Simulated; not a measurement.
## Single-point calculation of CH4BFSe

System: CH4BFSe, SMILES CB(F)[SeH].
Method: B3LYP/6-31G*, RKS.

The geometry comes from this level: PBE0-D4/def2-TZVP.

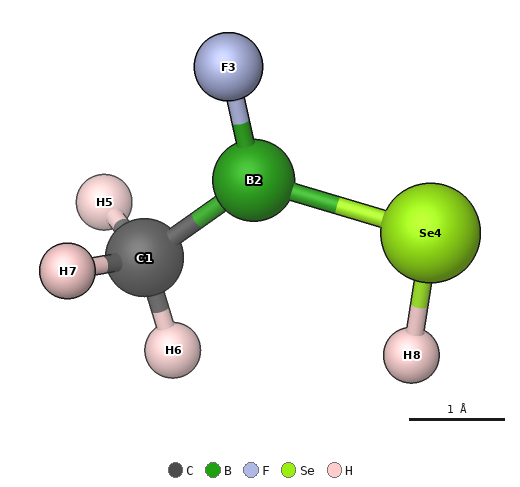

*The structure (ball-and-stick view, seen at a tilt; atoms are numbered from 1 in the order of the input).*

Bond lengths as drawn: B–C 1.56 Å, B–F 1.33 Å, B–Se 1.95 Å, C–H 1.09 to 1.10 Å and H–Se 1.47 Å.

Results in brief

```json
{"quantity": "outcome", "value": "converged"}
{"quantity": "total energy", "value": "−2566.583373 hartree"}
{"quantity": "basis functions", "value": "82"}
{"quantity": "SCF solution under orbital rotations", "value": "stable"}
{"quantity": "HOMO", "value": "−7.05 eV"}
{"quantity": "LUMO", "value": "−0.16 eV"}
{"quantity": "hardware", "value": "1 thread of Arm Neoverse V2, 24 GiB of memory available, shared host"}
{"quantity": "wall time", "value": "8.1 s"}
{"quantity": "peak memory", "value": "0.28 GiB"}
```

Input
```yaml
crystal:
  periodic: [false, false, false]
  atoms:
    - {symbol: C, position_ang: [0.031600, 0.924800, -0.033200]}
    - {symbol: B, position_ang: [0.433300, -0.535500, -0.395600]}
    - {symbol: F, position_ang: [1.392300, -0.742200, -1.294100]}
    - {symbol: Se, position_ang: [-0.342700, -2.163400, 0.345700]}
    - {symbol: H, position_ang: [-0.308800, 1.440600, -0.937900]}
    - {symbol: H, position_ang: [-0.746600, 1.005800, 0.724100]}
    - {symbol: H, position_ang: [0.915800, 1.469900, 0.314200]}
    - {symbol: H, position_ang: [-1.283000, -1.457200, 1.221200]}
basis:
  gaussian: {orbitals: 6-31G_st_-spherical.json}
output: {orbitals: {seedname: orbitals}}
accuracy: high
hamiltonian: {xc: {name: B3LYP}}
```

Launch command:
```bash
dft run molecule.yaml --threads 1 --pin off --max-ram 2610MiB --events-out events.jsonl --progress --plain --runs-dir runs
```

The program's output
```
Functional definition: B3LYP
  name "B3LYP"
  parameter a0 = 0.2
  parameter ax = 0.72
  parameter ac = 0.81
  exchange = (1 - a0 - ax)*slater_x + ax*b88_x + a0*exact_x
  correlation = (1 - ac)*vwn_rpa_c + ac*lyp_c
1805 factors; integrals over basis functions are off by at most 1.3e-8 eV
mean field evaluation 1: about -69835.9406 eV, gradient 4.5e1 eV
mean field evaluation 2: about -69834.3667 eV, gradient 5.2e1 eV
mean field evaluation 4: about -69840.1436 eV, gradient 1.9e0 eV
mean field evaluation 8: about -69840.2910 eV, gradient 4.1e-1 eV
mean field evaluation 16: about -69840.2915 eV, gradient 3.0e-5 eV
mean field -69840.29145673 eV, -2566.5833715849 hartree, gradient 1.0e-8 eV, S^2 0.000000; 0 other end points of the search recorded, 0 dependent functions left out
reference -69840.29148984 eV, -2566.5833728017 hartree; 29, 29 occupied and 53, 53 virtual orbitals, 1805 factors
Total energy: -69840.29148984 eV, -2566.5833728017 hartree
```

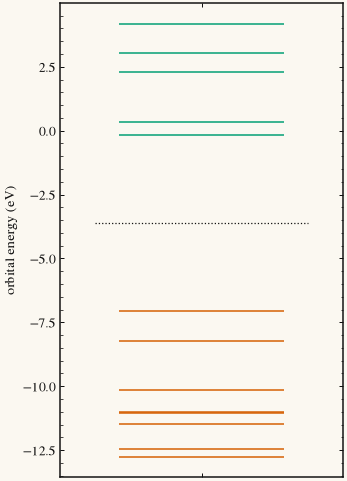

*Orbital energies near the frontier; the dotted line parts filled from empty levels, and levels within 0.02 eV of each other stand side by side.*

Highest filled −7.05 eV, lowest empty −0.16 eV, 6.89 eV apart.
